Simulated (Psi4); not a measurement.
# UB97-1/aug-cc-pV(D+d)Z (density fitting) run of B2H4Cl− (SMILES [BH3-]BCl)

Aim: the vertical singlet–triplet gap of B2H4Cl− at UB97-1/aug-cc-pV(D+d)Z (density fitting), from 2 runs. 

The calculation is run with Psi4 1.11.

6 further runs of the same task are left out: 6 set aside as unsound or not needed.

**1. Starting point**

The species is B2H4Cl− (7 atoms), meant as a singlet with charge -1. As SMILES, `[BH3-]BCl`. Geometry: relaxed at GFN2-xTB.

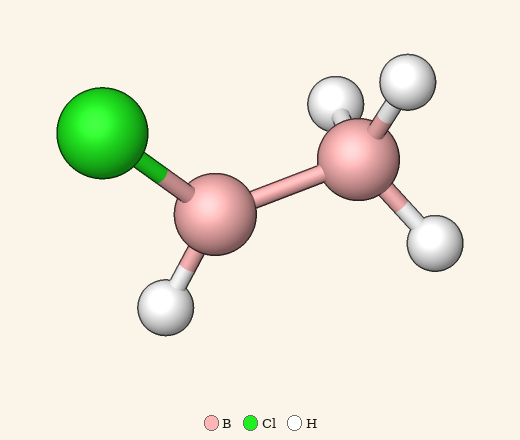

Viewed from a chosen angle; boron pink, chlorine green, hydrogen white.

**2. A single-point energy at UB97-1/aug-cc-pV(D+d)Z (density fitting)**

Contents of calc.in:

```
memory 1.6 GB

molecule {
  -1 1
  B     -0.652560     0.420920    -0.048340
  B      0.833980    -0.327180     0.003960
  Cl     1.421600    -1.344170     1.322400
  H     -1.345000    -0.438940    -0.612090
  H     -0.679840     1.406970    -0.776110
  H     -1.193070     0.683960     1.014550
  H      1.614890    -0.401560    -0.904370
  no_reorient
  no_com
}

set {
  basis     aug-cc-pV(D+d)Z
  reference uks
}

energy_value = energy('b97-1')
print_variables()
```

Run with:

```
$ psi4 -n 1 calc.in calc.out
```

calc.out:

```text
[...]
  Running in c1 symmetry.
[...]
  Nuclear repulsion =   73.711127415155133
[...]
  Multiplicity = 1
[...]
  Nalpha       = 16
  Nbeta        = 16
[...]
    Number of basis functions: 114
[...]
   @DF-UKS iter   1:  -511.84517564205311   -2.18292e-01   6.89636e-03 ADIIS/DIIS
[...]
   @DF-UKS iter   9:  -512.30440253647635   -1.24022e-08   4.37685e-07 DIIS
[...]
   @S^2 Observed:               -6.394884622E-14
[...]
    Orbital Energies [Eh]
    ---------------------
    Alpha Occupied:
       1A   -101.381260     2A     -9.303533     3A     -7.049261
       4A     -7.045927     5A     -7.043628     6A     -6.592265
       7A     -6.471578     8A     -0.662467     9A     -0.337651
      10A     -0.272957    11A     -0.209448    12A     -0.177635
      13A     -0.150871    14A     -0.098802    15A     -0.086624
      16A     -0.058372
    Alpha Virtual:
      17A      0.123085    18A      0.131895    19A      0.138116
      20A      0.141171    21A      0.153158    22A      0.155539
      23A      0.164681    24A      0.170391    25A      0.188925
[...]
  @DF-UKS Final Energy:  -512.30440253647635
   => Energetics <=
    Nuclear Repulsion Energy =             73.7111274151551328
    One-Electron Energy =                -856.5395535393290629
    Two-Electron Energy =                 300.7840510316135578
    DFT Exchange-Correlation Energy =     -30.2600274439159875
    Empirical Dispersion Energy =           0.0000000000000000
    VV10 Nonlocal Energy =                  0.0000000000000000
    Total Energy =                       -512.3044025364763456
[...]
 Multipole Moments:
 ------------------------------------------------------------------------------------
     Multipole            Electronic (a.u.)      Nuclear  (a.u.)        Total (a.u.)
 ------------------------------------------------------------------------------------
 L = 1.  Multiply by 2.5417464519 to convert [e a0] to [Debye]
 Dipole X            :        -44.0449892           44.3542910            0.3093018
 Dipole Y            :         39.9184664          -39.9332389           -0.0147726
 Dipole Z            :        -40.0727590           39.6481171           -0.4246419
 Magnitude           :                                                    0.5255536
[...]
```

Run time: 11 s. Hardware: 1 thread of AMD EPYC 7R43 (Zen 3), shared host; peak memory 0.74 GiB.

**3. The triplet**

Contents of input.inp:

```
memory 1.6 GB

molecule molecule1 {
  -1 3
  B     -1.23315968     0.79542352    -0.09134936
  B      1.57599379    -0.61828059     0.00748332
  Cl     2.68643466    -2.54011316     2.49897383
  H     -2.54168164    -0.82947639    -1.15668246
  H     -1.28471141     2.65878797    -1.46663534
  H     -2.25457555     1.29249708     1.91722164
  H      3.05169982    -0.75883842    -1.70901162
  units bohr
  no_reorient
  no_com
}

set basis aug-cc-pV(D+d)Z
set reference uks

energy_value = energy('b97-1')
```

Run with:

```
$ psi4 -i input.inp -o input.out -n 1
```

input.out:

```text
[...]
  Running in c1 symmetry.
[...]
  Nuclear repulsion =   73.711127448241243
[...]
  Multiplicity = 3
[...]
  Nalpha       = 17
  Nbeta        = 15
[...]
    Number of basis functions: 114
[...]
   @DF-UKS iter   1:  -511.43141415906109    1.95476e-01   8.37815e-03 DIIS/ADIIS
[...]
   @DF-UKS iter  11:  -512.17370342869867   -1.51679e-07   8.81902e-07 DIIS
[...]
   @S^2 Observed:                2.005452880E+00
[...]
    Orbital Energies [Eh]
    ---------------------
    Alpha Occupied:
       1A   -101.382239     2A     -9.302666     3A     -7.048392
       4A     -7.045573     5A     -7.043881     6A     -6.582872
       7A     -6.542029     8A     -0.660258     9A     -0.378350
      10A     -0.291728    11A     -0.216701    12A     -0.179056
      13A     -0.171371    14A     -0.135260    15A     -0.124631
      16A     -0.107009    17A      0.066303
    Alpha Virtual:
      18A      0.116595    19A      0.120289    20A      0.135749
      21A      0.140459    22A      0.145652    23A      0.155218
      24A      0.155810    25A      0.180893    26A      0.191314
[...]
  @DF-UKS Final Energy:  -512.17370342869867
   => Energetics <=
    Nuclear Repulsion Energy =             73.7111274482412426
    One-Electron Energy =                -856.1279317659705157
    Two-Electron Energy =                 300.4754355697469919
    DFT Exchange-Correlation Energy =     -30.2323346807164057
    Empirical Dispersion Energy =           0.0000000000000000
    VV10 Nonlocal Energy =                  0.0000000000000000
    Total Energy =                       -512.1737034286986727
[...]
 Multipole Moments:
 ------------------------------------------------------------------------------------
     Multipole            Electronic (a.u.)      Nuclear  (a.u.)        Total (a.u.)
 ------------------------------------------------------------------------------------
 L = 1.  Multiply by 2.5417464519 to convert [e a0] to [Debye]
 Dipole X            :        -44.9624525           44.3542910           -0.6081615
 Dipole Y            :         40.0911122          -39.9332388            0.1578734
 Dipole Z            :        -40.0980235           39.6481171           -0.4499064
 Magnitude           :                                                    0.7727873
[...]
```

It took 14 s on 1 thread of AMD EPYC 7R43 (Zen 3), shared host; peak memory 0.74 GiB.

**4. Summary of results**

Level: UB97-1/aug-cc-pV(D+d)Z (density fitting).

| quantity | value |
| --- | --- |
| singlet: total energy | -512.30440 Eh |
| singlet: HOMO energy | -1.59 eV |
| singlet: LUMO energy | 3.35 eV |
| singlet: HOMO–LUMO gap (to an unbound level, set by the basis) | 4.94 eV |
| triplet: total energy | -512.17370 Eh |
| triplet: HOMO energy (highest over α and β) | 1.80 eV |
| triplet: ⟨S²⟩ | 2.005 |
| vertical energy of the triplet above the singlet | 3.557 eV |

What this shows: At this shape the triplet lies 3.56 eV (343 kJ/mol) above the singlet. For an anion a state so high probably lies above electron detachment. The HOMO (triplet) lies at positive energy, 1.80 eV; only total energies tell whether the electron is bound.
